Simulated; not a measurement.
**Run report: Ca, single-point calculation**

System: Ca (2 atoms in the cell).
Method: DFT, LDA, plane waves, PAW, no spin polarisation (unnamed code).

Figures and captions count atoms from 1; the log counts them from 0 in places.

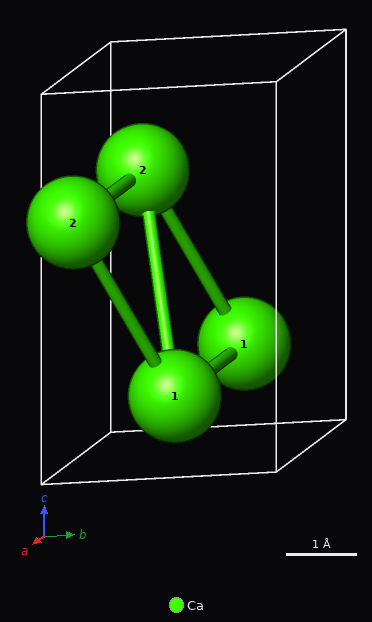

The structure as given in the input (ball-and-stick view of the cell of the calculation, repeated 2 × 1 × 1, seen slightly off an axis; atoms are numbered from 1 in the order of the input). An atom can appear more than once, as a periodic image. Near neighbours in the periodic cell (some may lie outside the picture): Ca has 12 Ca at 3.46 to 3.50 Å.

Results in brief:

| quantity | value |
| --- | --- |
| outcome | converged |
| space group (tolerance 0.01 Å) | P6₃/mmc (194) |
| electrons treated | 20 |
| free energy | −3542.3074 eV |
| Fermi energy | 7.567 eV |
| pressure | 6.89 GPa |
| largest force (length of the vector) | under 0.001 eV/Å |
| hardware | 1 thread of Arm Neoverse V1, 112 GiB of memory available, shared host |
| wall time | 9.7 s |
| peak memory | 0.42 GiB |

Remarks:

Settings chosen away from the usual ones: hamiltonian.pseudopotentials = {"kind": "paw", "source": "jth"}, scf.occupations.method = "fermi_dirac", scf.occupations.width = 0.005. The cell is under a pressure of 6.9 GPa at this level, so it is not at its equilibrium volume.

Input file:
```yaml
crystal:
  lattice:
    - [3.4631138672, 0.0, 0.0]
    - [-1.7315569336, 2.9991445852, 0.0]
    - [0.0, 0.0, 5.7464457788]
  atoms:
    - { symbol: Ca, position: [0.3333333333, 0.6666666667, 0.25] }
    - { symbol: Ca, position: [0.6666666667, 0.3333333333, 0.75] }
kpoints:
  mp_grid: { grid: [12, 12, 6] }
scf:
  occupations: { method: fermi_dirac, width: 0.005 }
hamiltonian:
  xc: lda
  pseudopotentials: { kind: paw, source: jth }
output:
  forces: true
  stress: true
  eigenvalues: true
  populations: true
```

Run as:
```bash
dft run input.yaml --threads 1 --pin off --max-ram 2048MiB --backend cpu --events-out ev --progress --plain --runs-dir out
```

The program's output:
```
Warning: [file] the checks of this Ca dataset prove no rule for summing its radial tables, as where they were carried onto another mesh than they were made on, and Gregory's rule is taken, under which a leading mesh point left out moves its sums only by what lay on the interval it spanned. That does not make them correct, and they differ from Quantum ESPRESSO's on this file; a re-export a fraction of a mesh step off can move them. hamiltonian.pseudopotentials.radial_quadrature: simpson_from_first_knot sums it by `pw.x`'s rule; on a PAW file no value gives `pw.x`'s numbers. What more to know: hamiltonian.pseudopotentials.radial_quadrature, in the input reference
Engine: dft, aarch64-unknown-linux-gnu
Pseudopotentials: kind: paw
Pseudopotential: Ca, paw, valence charge 10, recommended cutoff 840 eV (normal), Ca.paw
Functional definition: SPW92
  exchange = slater_x
  correlation = pw_c
Crystal: 2 atoms, lattice volume = 59.685 Å³
Basis set: ecut = 840 eV, 3333 PW (Γ)
Bands: 14, of which v1, the nominal top of the filled ones, is band 10 counted from 1 (9 counted from 0)
Symmetry: 24 space group operations
Space group: P63/mmc (ITA 194), of the structure as read, at distance tolerance 3.9e-5 Å
k-points: 76 of 864
Non-local potential: Ca, projectors of the file, l = 0: 2, l = 1: 2, l = 2: 2
PAW form: compensated (Kresse and Joubert's): semilocal exchange-correlation on the pseudo side sees the compensation charge
PAW one-centre angular grid: Ca, 590 points (default); XC on 64 Gauss nodes
Initial density: superposition of atomic densities (chi_scale 0.1, normalization cell)
Initial wavefunctions: pseudopotential atomic-orbital guess
Functional: x = slater, c = lda
SCF iter   1: F=—  HF=-3542.328594 eV  |F-HF|=—  |Δ(HF+E_count)|=         —  Δρ=1.09e-2  dr2=7.01e-2  ethr=3.10e-3  ⟨swp⟩=5.9  Hψ=7143  notcnv=0
preconditioner: auto → Kerker (q_TF=auto, 2.274 Å⁻¹)  [metal: Δε(μ)=0.012 eV  Ē_g=2.653 eV  σ=0.005 eV  W_gap=0.46  n_scr=10 (ndim 8)  ℏωp=9.6 eV  f_vac=0.000  D(μ)=2.71/eV (n_scr^D=22)]
SCF iter   2: F=—  HF=-3542.313272 eV  |F-HF|=—  |Δ(HF+E_count)|=   1.53e-2  Δρ=6.72e-3  dr2=2.80e-2  ethr=3.51e-4  ⟨swp⟩=2.0  Hψ=1966  notcnv=0  defer=1
SCF iter   3: F=—  HF=-3542.307554 eV  |F-HF|=—  |Δ(HF+E_count)|=   5.72e-3  Δρ=1.16e-3  dr2=1.23e-3  ethr=1.40e-4  ⟨swp⟩=2.4  Hψ=1630  notcnv=0  defer=1
SCF iter   4: F=—  HF=-3542.307466 eV  |F-HF|=—  |Δ(HF+E_count)|=   8.79e-5  Δρ=2.73e-4  dr2=4.88e-5  ethr=6.15e-6  ⟨swp⟩=2.1  Hψ=1342  notcnv=0  defer=1
SCF iter   5: F=—  HF=-3542.307426 eV  |F-HF|=—  |Δ(HF+E_count)|=   3.98e-5  Δρ=3.61e-5  dr2=9.39e-7  ethr=2.44e-7  ⟨swp⟩=1.9  Hψ=1176  notcnv=0  defer=1
SCF iter   6: F=-3542.307426 eV  HF=-3542.307426 eV  |F-HF|=1.52e-8  |Δ(HF+E_count)|=   1.13e-7  Δρ=8.04e-6  dr2=4.59e-8  ethr=5.00e-10  ⟨swp⟩=6.3  Hψ=5726  notcnv=0
SCF 1 converged in 6 iterations: F = -3542.307426 eV  dr2 = 4.59e-8
  greatest PAW one-centre occupation: 0.955 electrons in one spin orbital (limit 2), on the Ca atom at site 1 (counted from 0), in its partial waves of l = 0
```

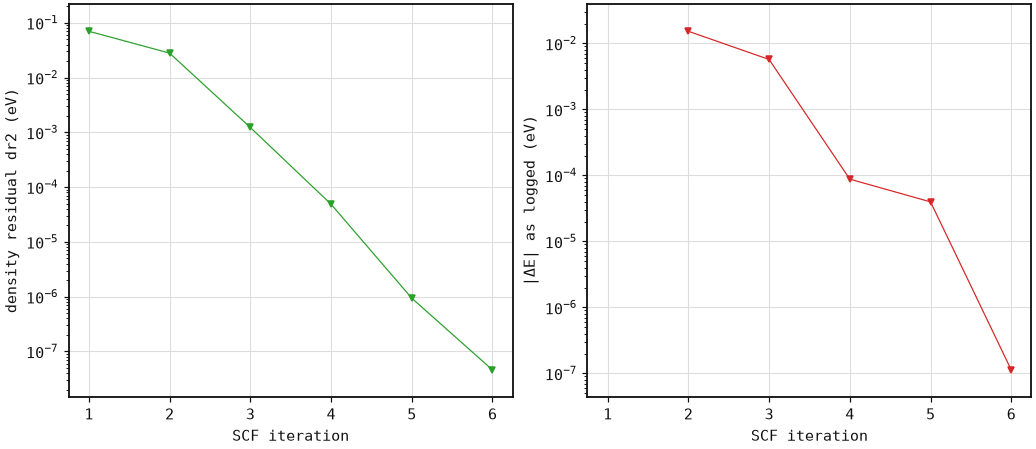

Convergence of the self-consistent field: density residual dr2 and size of the energy change against the SCF iteration. The residual falls at every step.

```
SCF converged after 6 iterations
Free energy (F): -3542.307426 eV
Harris-Foulkes:  -3542.307426 eV  (|F-HF|=1.52e-8)
Internal energy: -3542.307137 eV  (E = F + TS)
E sigma→0 (E₀):  -3542.307282 eV
Entropy (-TS):   -0.000289 eV (-0.144 meV/atom)
Fermi energy:    7.566627 eV
--- Per-component energies (eV) ---
  E_band       = -283.356861
  E_kinetic    = 563.125428
  E_local      = -1611.282456  (includes V_loc(G=0)·N_el)
  E_nonlocal   = 256.581843
  E_hartree    = 480.312992
  E_xc         = -275.286603
  E_vxc        = -360.717494  (∫ρ·V_xc dr)
  E_paw        = -1615.000645  (= ΣΔE_a)
  E_vpaw       = -91.695205  (= ΣTr[D̂ρ^β])
  E_aug_tail   = 0.000045  (compensation charges beyond the density's cutoff)
  E_ewald      = -1340.757741
  E_smearing   = -0.000289  (= −TS)
  E_closure    = 0.000000  (closes the sum)
  Σ components = -3542.307426   (vs F -3542.307426, Δ=0.00e0)
--- Forces (eV/Å), atoms counted from 1 ---
  atom   1  Ca     0.00000000    -0.00000000     0.00000000
  atom   2  Ca     0.00000000     0.00000000     0.00000000
  max |Σ_I F_I| component: 4.63e-18 eV/Å
--- Stress (GPa, compression-positive) ---
        6.909125       0.000000       0.000000
        0.000000       6.909125       0.000000
        0.000000       0.000000       6.862607
  P = ⅓ Tr σ = 6.8936 GPa (68.936 kbar)
--- Band table (eV; the first three rows and the last of 76) ---
  k-point 0: bands = ["-33.3424", "-33.2787", "-14.8320", "-14.4377", "-14.4377", "-14.3822", "-14.3822", "-14.3713", "2.9878", "6.2889", "7.8578", "10.0908", "10.2001", "10.2001"]
  k-point 1: bands = ["-33.3381", "-33.2830", "-14.8024", "-14.4340", "-14.4340", "-14.4035", "-14.3859", "-14.3859", "3.1467", "5.9136", "8.0775", "9.9436", "10.1597", "10.1597"]
  k-point 2: bands = ["-33.3266", "-33.2947", "-14.7207", "-14.4905", "-14.4238", "-14.4238", "-14.3961", "-14.3961", "3.6039", "5.1316", "8.5202", "9.5526", "10.1293", "10.1293"]
  k-point 75: bands = ["-33.2565", "-33.2565", "-14.7525", "-14.7525", "-14.6722", "-14.6722", "-14.4584", "-14.4584", "7.6971", "7.6971", "8.0626", "8.0626", "8.2838", "8.2838"]
--- Löwdin populations: 2 sites ---
  site symbol       q [e]
     0     Ca      9.9432
     1     Ca      9.9432
  spilling = 0.005676 (of n_electrons = 20.000000)
```

File populations.tsv:
```
# site	symbol	l	j	q
# orbitals = lowdin
# n_electrons = 20.000000
# spilling = 0.005676
0	Ca	0_3S	-	1.954116
0	Ca	0_4S	-	0.920223
0	Ca	1_3P	-	5.972958
0	Ca	2_3D	-	1.095944
1	Ca	0_3S	-	1.954116
1	Ca	0_4S	-	0.920223
1	Ca	1_3P	-	5.972958
1	Ca	2_3D	-	1.095944
```
